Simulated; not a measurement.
# Thickness series of a NbN/SiC/Mo junction, part 4 of 7

How fast does the current through NbN/SiC/Mo fall with each added layer? The lower electrode is NbN rock salt(001), the upper one Mo bcc(001); the barrier is SiC zinc blende(001) (Si and Si faces). In the first transport cell, after relaxation, the nearest pair of electrode and barrier is Nb–Si at 2.75 Å, at a slant, at the lower face and Mo–Si at 2.65 Å, at a slant, at the upper one. All share a net of side 3.111 Å, which strains the lower electrode by -0.5 %, the upper one by -1.2 % and the barrier by +0.4 %, against typed lattice constants near PBE's. The first steps treat the bulk electrodes alone.

PBE DFT, plane waves, PAW files (the session's first sound run).

So far, transmission at the Fermi level (a spin, zone mean): step 5 (the open system: T(E)) 0.00249.

### 6. Conductance on a fine mesh, atomic planes in the barrier 5, gap between the electrodes 8.28 Å

Level of this step: PBE DFT, plane waves, PAW files; ballistic transmission by layer matching between semi-infinite leads.

System of this step: NbN/SiC/Mo. The cell holds 40 atoms: 12 N, 12 Nb, 3 Si, 2 C and 11 Mo. Its edges and angles: a = 3.111 Å, b = 3.111 Å, c = 62.589 Å, α = 90.0°, β = 90.0°, γ = 90.0°. Regions: left electrode, 24 atoms (12 N and 12 Nb); barrier, 5 atoms (3 Si and 2 C); right electrode, 11 atoms (11 Mo). Vacuum lies along c.

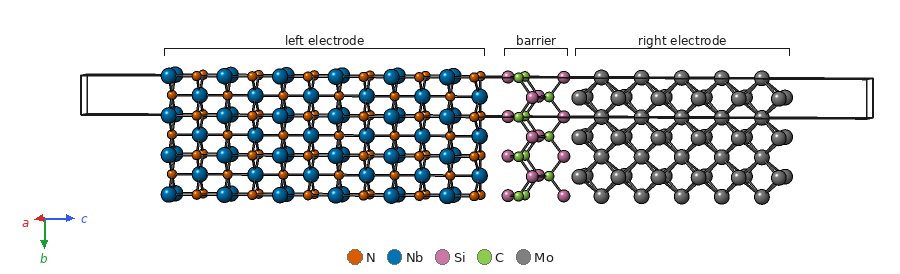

The cell of this step (nitrogen orange, niobium blue, silicon pink, carbon green, molybdenum grey). 1×3×1 cells are drawn. Some periodic images of atoms are drawn too.

The conductance needs T(E) within ten thermal energies of the Fermi level, on steps under 1.5 kT, and a finer mesh (26×26), since the current can rest on few wavevectors.

Input file input.yaml:

```yaml
crystal:
  lattice:
    - [3.111, 0.0, 0.0]
    - [0.0, 3.111, 0.0]
    - [0.0, 0.0, 62.5885719287]
  atoms:
    - { symbol: "N", position: [0.5, 0.5, 0.1118415037] }
    - { symbol: Nb, position: [0.0, 0.0, 0.1118415037] }
    - { symbol: "N", position: [0.0, 0.0, 0.1472570674] }
    - { symbol: Nb, position: [0.5, 0.5, 0.1472570674] }
    - { symbol: "N", position: [0.5, 0.5, 0.1826726311] }
    - { symbol: Nb, position: [0.0, 0.0, 0.1826726311] }
    - { symbol: "N", position: [0.0, 0.0, 0.2180881949] }
    - { symbol: Nb, position: [0.5, 0.5, 0.2180881949] }
    - { symbol: "N", position: [0.5, 0.5, 0.2535037586] }
    - { symbol: Nb, position: [0.0, 0.0, 0.2535037586] }
    - { symbol: "N", position: [0.0, 0.0, 0.2889193223] }
    - { symbol: Nb, position: [0.5, 0.5, 0.2889193223] }
    - { symbol: "N", position: [0.5, 0.5, 0.324334886] }
    - { symbol: Nb, position: [0.0, 0.0, 0.324334886] }
    - { symbol: "N", position: [0.0, 0.0, 0.3597504497] }
    - { symbol: Nb, position: [0.5, 0.5, 0.3597504497] }
    - { symbol: "N", position: [0.5, 0.5, 0.3951660134] }
    - { symbol: Nb, position: [0.0, 0.0, 0.3951660134] }
    - { symbol: "N", position: [0.0, 0.0, 0.4305815771] }
    - { symbol: Nb, position: [0.5, 0.5, 0.4305815771] }
    - { symbol: "N", position: [0.5, 0.5, 0.4659971408] }
    - { symbol: Nb, position: [0.0, 0.0, 0.4659971408] }
    - { symbol: "N", position: [0.0, 0.0, 0.5004832389] }
    - { symbol: Nb, position: [0.5, 0.5, 0.5033528541] }
    - { symbol: Si, position: [0.5, 0.0, 0.5395092578] }
    - { symbol: C, position: [0.0, 0.0, 0.5569811787] }
    - { symbol: Si, position: [0.0, 0.5, 0.5743205602] }
    - { symbol: C, position: [0.5, 0.5, 0.5917323809] }
    - { symbol: Si, position: [0.5, 0.0, 0.6105379037] }
    - { symbol: Mo, position: [0.0, 0.5, 0.634215917] }
    - { symbol: Mo, position: [0.5, 0.0, 0.6584010597] }
    - { symbol: Mo, position: [0.0, 0.5, 0.6839296638] }
    - { symbol: Mo, position: [0.5, 0.0, 0.7094582678] }
    - { symbol: Mo, position: [0.0, 0.5, 0.7349868719] }
    - { symbol: Mo, position: [0.5, 0.0, 0.760515476] }
    - { symbol: Mo, position: [0.0, 0.5, 0.78604408] }
    - { symbol: Mo, position: [0.5, 0.0, 0.8115726841] }
    - { symbol: Mo, position: [0.0, 0.5, 0.8371012882] }
    - { symbol: Mo, position: [0.5, 0.0, 0.8626298922] }
    - { symbol: Mo, position: [0.0, 0.5, 0.8881584963] }
kpoints:
  mp_grid: { grid: [10, 10, 1] }
scf:
  occupations: { method: fermi_dirac, width: 0.1 }
  max_iter: 150
hamiltonian:
  xc: pbe
output:
  transmission:
    kmesh: [26, 26]
    e_range: [-0.26, 0.27]
    de: 0.0375
    leads: [[10, 12], [34, 35]]
```

Run with:

```bash
dft run input.yaml --threads 4 --pin off --max-ram 12288MiB --backend cpu --events-out ev --progress --plain --runs-dir out
```

Numbers of over 12 decimals in the logs are rounded to 6 here.

Output:

```text
[...]
Crystal: 40 atoms, lattice volume = 605.752 Å³
Basis set: ecut = 420 eV, 11945 PW (Γ)
Bands: 235, of which v1, the nominal top of the filled ones, is band 195 counted from 1 (194 counted from 0)
Symmetry: 4 space group operations
[...]
k-points: 36 of 100
[...]
SCF iter   1: F=—  HF=-116180.584733 eV  |F-HF|=—  |Δ(HF+E_count)|=         —  Δρ=1.05e-2  dr2=4.25e1  ethr=1.77e-3  ⟨swp⟩=9.3  Hψ=40720  notcnv=0  defer=1
[...]
SCF iter  10: F=-116180.317185 eV  HF=-116180.317185 eV  |F-HF|=2.92e-8  |Δ(HF+E_count)|=   2.14e-8  Δρ=1.06e-6  dr2=3.89e-8  ethr=2.56e-11  ⟨swp⟩=2.7  Hψ=15882  notcnv=0
SCF 1 converged in 10 iterations: F = -116180.317185 eV  dr2 = 3.89e-8
[...]
transmission: 1078 of 10780 steps passed
transmission: 2156 of 10780 steps passed
[...]
transmission: 10780 of 10780 steps passed
SCF converged after 10 iterations
Free energy (F): -116180.317185 eV
[...]
Internal energy: -116179.610889 eV  (E = F + TS)
E sigma→0 (E₀):  -116179.964037 eV
Entropy (-TS):   -0.706297 eV (-17.657 meV/atom)
Fermi energy:    14.880133 eV
[...]
--- Band table (eV; the first three rows and the last of 36) ---
  k-point 0: bands = [... 191 lower, 13.7963, 13.9549, 13.9851, 14.1081, 14.1298, 14.2077, 14.2123, 14.2904, ... 36 higher]
  k-point 1: bands = [... 191 lower, 13.7300, 13.7524, 14.0864, 14.1069, 14.1482, 14.1756, 14.2079, 14.5215, ... 36 higher]
  k-point 2: bands = [... 191 lower, 13.9166, 14.0040, 14.0656, 14.1012, 14.1769, 14.2115, 14.2988, 14.5046, ... 36 higher]
  k-point 35: bands = [... 191 lower, 14.8017, 15.0850, 15.4032, 15.5189, 15.5712, 15.7910, 16.0106, 16.1059, ... 36 higher]
--- Transmission ---
  basis      : 89 plane waves across, 55 finite elements along
  points     : 196, standing for a mesh of 26 x 26
  filling    : by the input's occupations and mesh, since the crystals that have channels conduct as metals do. If one of these is a semiconductor, that mesh has misplaced its level
[...]
filled         : 8.2 meV over the level at which it is neutral
    channels       : 1.813609e0 a spin
    conductance    : 1.4649e15 S/m² at 300 K; may be off by some 0.0 % by where its bands' edges are placed, 4.9 % from the k-mesh, 0.1 % from the distance to neutral
    slowest decay  : 0.0017 /Å at (0.3846, 0.4231)
[...]
filled         : 19.6 meV under the level at which it is neutral
    channels       : 1.547337e0 a spin
[...]
slowest decay  : 0.0282 /Å at (0.1923, 0.5000)
  junction   : crystal 0 to crystal 1, 18.49 to 47.50 Å
    transmission   : 5.005044e-2 a spin
    conductance    : 4.0013e13 S/m² at 300 K (4.8825e13 on every other point, 4.0003e13 on every other energy)
    error estimate : 0.0 % from the energy spacing and 0.2 % from band edges of the leads and from resonances (wavevectors taken as independent; lower de), 20.4 % from the k-mesh, 23.0 % from the steps of its leads' Hamiltonians or their offsets (lay more layers), 3.0 % from the distance to neutral
    resistance     : 2.4251e-2 Ω µm² beyond half of each lead's own
```

Elapsed: 16 min, on 4 threads of Arm Neoverse V1, shared host; peak memory 5.3 GiB.

This step gave:

```yaml
free_energy: -116180.3172 eV
fermi_energy: 14.88 eV
transmission_at_the_fermi_level_a_spin_zone_mean: 0.05005
channels_of_the_lower_lead: 1.814
channels_of_the_upper_lead: 1.547
potential_step_in_the_lower_lead: 6.2 meV
ballistic_conductance_of_the_lower_lead: 1.46e15 S/m²
ballistic_conductance_of_the_upper_lead: 1.25e15 S/m²
junction_conductance: 4.00e13 S/m²
error_estimates_by_source_in_the_log_s_order: 0, 0.2, 20.4, 23, 3 %
resistance_area_product_beyond_the_leads: 0.02425 Ω um²
```

One spin. Transmission, zone mean against energy, zero at the Fermi level:

| energy (eV) | transmission, zone mean |
| --- | --- |
| -0.260 | 0.0624 |
| -0.223 | 0.0556 |
| -0.185 | 0.0544 |
| -0.147 | 0.0518 |
| -0.110 | 0.0516 |
| -0.072 | 0.0448 |
| -0.035 | 0.0442 |
| 0.003 | 0.0501 |
| 0.040 | 0.0551 |
| 0.077 | 0.0546 |
| 0.115 | 0.0583 |
| 0.152 | 0.0672 |
| 0.190 | 0.0701 |
| 0.228 | 0.0690 |
| 0.265 | 0.0786 |

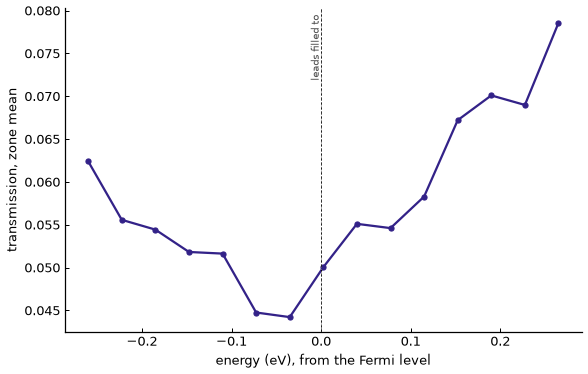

Transmission, zone mean, plotted against energy.

One spin. Open channels, zone mean against energy, zero at the Fermi level:

```csv
energy (eV),lower lead,upper lead
-0.260,1.78,1.53
-0.223,1.81,1.55
-0.185,1.86,1.61
-0.147,1.76,1.60
-0.110,1.81,1.62
-0.072,1.84,1.58
-0.035,1.87,1.52
0.003,1.81,1.55
0.040,1.76,1.57
0.077,1.80,1.56
0.115,1.84,1.63
0.152,1.97,1.69
0.190,2.01,1.81
0.228,1.97,1.83
0.265,1.96,1.99
```

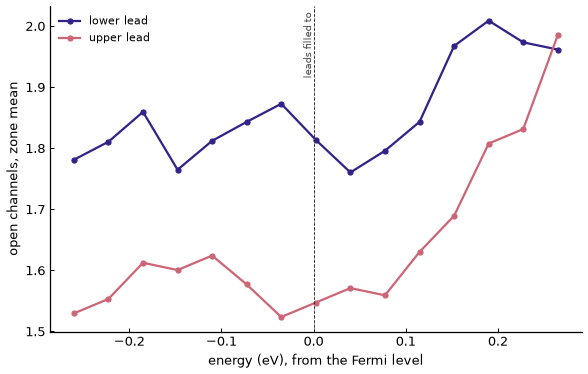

Open channels, zone mean, plotted against energy.

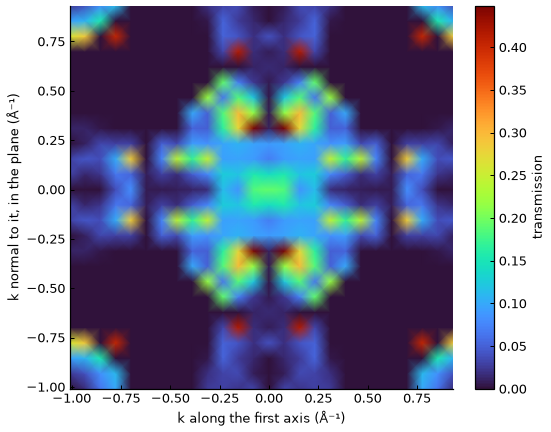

Transmission over k1 and k2. At 0.0025 eV from the Fermi level.

G = 4.0e13 S/m² (1/G = 0.0250 Ω µm²). The largest error estimate is 23 %, from the leads' potential steps. In the worse lead the potential repeats within 24.7 meV, which the program lets pass, though it still puts 23 % of error on the junction's conductance through them. By hand, Landauer's formula with T at one energy: G = (e²/h) ΣT / A = 3.874e-5 S × 0.100 / 9.678 Å² = 4.0e13 S/m², with T summed over both spins. The printed value averages T over the Fermi window and is 1.00 times this.

### 7. Conductance, atomic planes in the barrier 7, gap between the electrodes 10.46 Å

System of this step: NbN/SiC/Mo. The cell holds 42 atoms: 12 N, 12 Nb, 4 Si, 3 C and 11 Mo. Cell: a = 3.111 Å, b = 3.111 Å, c = 64.771 Å, α = 90.0°, β = 90.0°, γ = 90.0°. Regions: left electrode, 24 atoms (12 N and 12 Nb); barrier, 7 atoms (4 Si and 3 C); right electrode, 11 atoms (11 Mo). Vacuum lies along c.

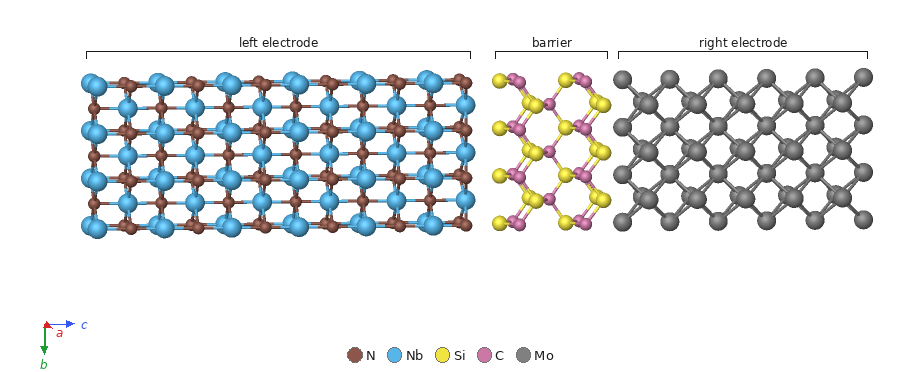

The cell of this step (nitrogen brown, niobium blue, silicon yellow, carbon pink, molybdenum grey). 1×3×1 cells are drawn. Some periodic images of atoms are drawn too.

Barrier layers are added or taken out in the middle, and the relaxed faces stay.

Input file input.yaml:

```yaml
crystal:
  lattice:
    - [3.111, 0.0, 0.0]
    - [0.0, 3.111, 0.0]
    - [0.0, 0.0, 64.7713099085]
  atoms:
    - { symbol: "N", position: [0.5, 0.5, 0.1080725403] }
    - { symbol: Nb, position: [0.0, 0.0, 0.1080725403] }
    - { symbol: "N", position: [0.0, 0.0, 0.1422946297] }
    - { symbol: Nb, position: [0.5, 0.5, 0.1422946297] }
    - { symbol: "N", position: [0.5, 0.5, 0.176516719] }
    - { symbol: Nb, position: [0.0, 0.0, 0.176516719] }
    - { symbol: "N", position: [0.0, 0.0, 0.2107388084] }
    - { symbol: Nb, position: [0.5, 0.5, 0.2107388084] }
    - { symbol: "N", position: [0.5, 0.5, 0.2449608978] }
    - { symbol: Nb, position: [0.0, 0.0, 0.2449608978] }
    - { symbol: "N", position: [0.0, 0.0, 0.2791829872] }
    - { symbol: Nb, position: [0.5, 0.5, 0.2791829872] }
    - { symbol: "N", position: [0.5, 0.5, 0.3134050766] }
    - { symbol: Nb, position: [0.0, 0.0, 0.3134050766] }
    - { symbol: "N", position: [0.0, 0.0, 0.3476271659] }
    - { symbol: Nb, position: [0.5, 0.5, 0.3476271659] }
    - { symbol: "N", position: [0.5, 0.5, 0.3818492553] }
    - { symbol: Nb, position: [0.0, 0.0, 0.3818492553] }
    - { symbol: "N", position: [0.0, 0.0, 0.4160713447] }
    - { symbol: Nb, position: [0.5, 0.5, 0.4160713447] }
    - { symbol: "N", position: [0.5, 0.5, 0.4502934341] }
    - { symbol: Nb, position: [0.0, 0.0, 0.4502934341] }
    - { symbol: "N", position: [0.0, 0.0, 0.48361738] }
    - { symbol: Nb, position: [0.5, 0.5, 0.4863902916] }
    - { symbol: Si, position: [0.5, 0.0, 0.5213282553] }
    - { symbol: C, position: [0.0, 0.0, 0.5382113874] }
    - { symbol: Si, position: [0.0, 0.5, 0.5549664464] }
    - { symbol: C, position: [0.5, 0.5, 0.5718458337] }
    - { symbol: Si, position: [0.5, 0.0, 0.5886004496] }
    - { symbol: C, position: [0.0, 0.0, 0.6054906519] }
    - { symbol: Si, position: [0.0, 0.5, 0.6236624447] }
    - { symbol: Mo, position: [0.5, 0.0, 0.6465425291] }
    - { symbol: Mo, position: [0.0, 0.5, 0.6699126531] }
    - { symbol: Mo, position: [0.5, 0.0, 0.6945809649] }
    - { symbol: Mo, position: [0.0, 0.5, 0.7192492768] }
    - { symbol: Mo, position: [0.5, 0.0, 0.7439175886] }
    - { symbol: Mo, position: [0.0, 0.5, 0.7685859005] }
    - { symbol: Mo, position: [0.5, 0.0, 0.7932542123] }
    - { symbol: Mo, position: [0.0, 0.5, 0.8179225242] }
    - { symbol: Mo, position: [0.5, 0.0, 0.842590836] }
    - { symbol: Mo, position: [0.0, 0.5, 0.8672591479] }
    - { symbol: Mo, position: [0.5, 0.0, 0.8919274597] }
kpoints:
  mp_grid: { grid: [10, 10, 1] }
scf:
  occupations: { method: fermi_dirac, width: 0.1 }
  max_iter: 150
hamiltonian:
  xc: pbe
output:
  transmission:
    kmesh: [26, 26]
    e_range: [-0.26, 0.27]
    de: 0.0375
    leads: [[10, 12], [36, 37]]
```

Output:

```text
[...]
Crystal: 42 atoms, lattice volume = 626.878 Å³
Basis set: ecut = 420 eV, 12345 PW (Γ)
Bands: 241, of which v1, the nominal top of the filled ones, is band 199 counted from 1 (198 counted from 0)
Symmetry: 4 space group operations
[...]
k-points: 36 of 100
[...]
SCF iter   1: F=—  HF=-117067.730616 eV  |F-HF|=—  |Δ(HF+E_count)|=         —  Δρ=1.02e-2  dr2=4.13e1  ethr=1.77e-3  ⟨swp⟩=8.5  Hψ=39455  notcnv=0
[...]
SCF iter  10: F=-117067.465810 eV  HF=-117067.465810 eV  |F-HF|=2.61e-8  |Δ(HF+E_count)|=   1.56e-8  Δρ=7.92e-7  dr2=3.59e-8  ethr=2.51e-11  ⟨swp⟩=7.9  Hψ=22871  notcnv=0
SCF 1 converged in 10 iterations: F = -117067.465810 eV  dr2 = 3.59e-8
[...]
transmission: 1137 of 11368 steps passed
transmission: 2274 of 11368 steps passed
[...]
transmission: 11368 of 11368 steps passed
SCF converged after 10 iterations
Free energy (F): -117067.465810 eV
[...]
Internal energy: -117066.759123 eV  (E = F + TS)
E sigma→0 (E₀):  -117067.112466 eV
Entropy (-TS):   -0.706687 eV (-16.826 meV/atom)
Fermi energy:    14.728043 eV
[...]
--- Band table (eV; the first three rows and the last of 36) ---
  k-point 0: bands = [... 195 lower, 13.6471, 13.8023, 13.8279, 13.9603, 13.9822, 14.0554, 14.0602, 14.1380, ... 38 higher]
  k-point 1: bands = [... 195 lower, 13.5785, 13.6460, 13.9360, 13.9561, 13.9958, 14.0244, 14.0558, 14.3731, ... 38 higher]
  k-point 2: bands = [... 195 lower, 13.7661, 13.8512, 13.9135, 13.9493, 14.0248, 14.0595, 14.1485, 14.3533, ... 38 higher]
  k-point 35: bands = [... 195 lower, 14.6528, 14.9265, 15.2517, 15.3414, 15.3754, 15.6171, 15.8182, 15.9707, ... 38 higher]
--- Transmission ---
  basis      : 89 plane waves across, 58 finite elements along
  points     : 196, standing for a mesh of 26 x 26
[...]
filled         : 8.5 meV over the level at which it is neutral
    channels       : 1.813609e0 a spin
[...]
slowest decay  : 0.0015 /Å at (0.3846, 0.4231)
[...]
filled         : 19.7 meV under the level at which it is neutral
    channels       : 1.547337e0 a spin
[...]
slowest decay  : 0.0280 /Å at (0.5000, 0.1923)
  junction   : crystal 0 to crystal 1, 18.49 to 49.68 Å
    transmission   : 1.041587e-2 a spin
[...]
resistance     : 1.1267e-1 Ω µm² beyond half of each lead's own
```

It took 18 min on 4 threads; peak memory 5.6 GiB.

This step gave:

```yaml
free_energy: -117067.4658 eV
fermi_energy: 14.73 eV
transmission_at_the_fermi_level_a_spin_zone_mean: 0.01042
potential_step_in_the_lower_lead: 5.9 meV
potential_step_in_the_upper_lead: 24.4 meV
junction_conductance: 8.82e12 S/m²
error_estimates_by_source_in_the_log_s_order: 2, 1.8, 21.9, 26.6, 2 %
resistance_area_product_beyond_the_leads: 0.1127 Ω um²
```

One spin. The transmission, zone mean by energy, zero at the Fermi level:

```
energy (eV)  transmission, zone mean
     -0.260                   0.0198
     -0.223                   0.0165
     -0.185                   0.0155
     -0.147                   0.0156
     -0.110                   0.0143
     -0.072                   0.0106
     -0.035                   0.0102
      0.003                   0.0104
      0.040                   0.0139
      0.077                   0.0119
      0.115                   0.0128
      0.152                   0.0154
      0.190                   0.0161
      0.228                   0.0154
      0.265                   0.0168
```

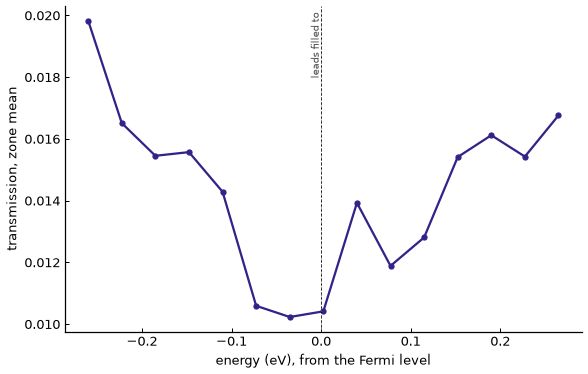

Transmission, zone mean against energy.

One spin. Table of open channels, zone mean by energy, zero at the Fermi level:

```
energy (eV)  lower lead  upper lead
     -0.260        1.78        1.54
     -0.223        1.81        1.55
     -0.185        1.85        1.61
     -0.147        1.76        1.60
     -0.110        1.81        1.62
     -0.072        1.84        1.58
     -0.035        1.87        1.52
      0.003        1.81        1.55
      0.040        1.76        1.57
      0.077        1.80        1.56
      0.115        1.84        1.63
      0.152        1.97        1.69
      0.190        2.01        1.82
      0.228        1.97        1.83
      0.265        1.95        1.99
```

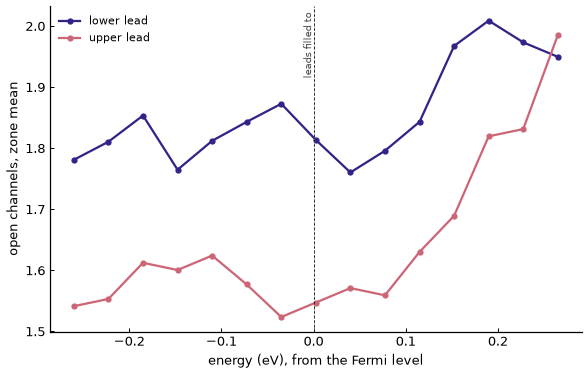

Open channels, zone mean against energy.

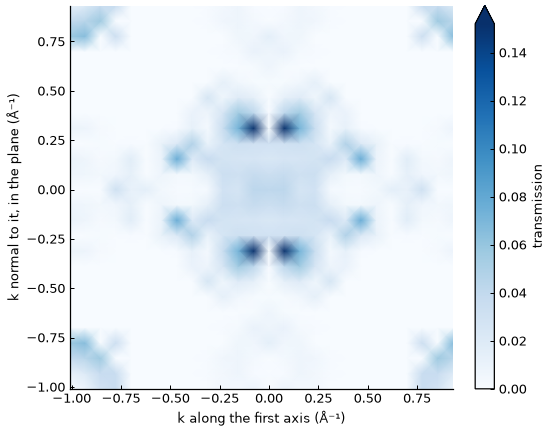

Transmission over k1 and k2. At 0.0025 eV from the Fermi level.

G = 8.8e12 S/m² (1/G = 0.113 Ω µm²), 0.22 times the step before of this kind. The largest error estimate is 27 %, from the leads' potential steps. In the worse lead the potential repeats within 24.4 meV, which the program lets pass, though it still puts 27 % of error on the junction's conductance through them.

(Continued in part 5 of 7.)

[Logs are printed without paths, hosts, clocks, repeated set-up lines and the standing remarks that a program may print on its own settings, such as how far it seeks lower states.]

[Hosts, paths, dates, database ids (printed as entryN), source tags and the programs' standing remarks are cut or masked in the printed files.]
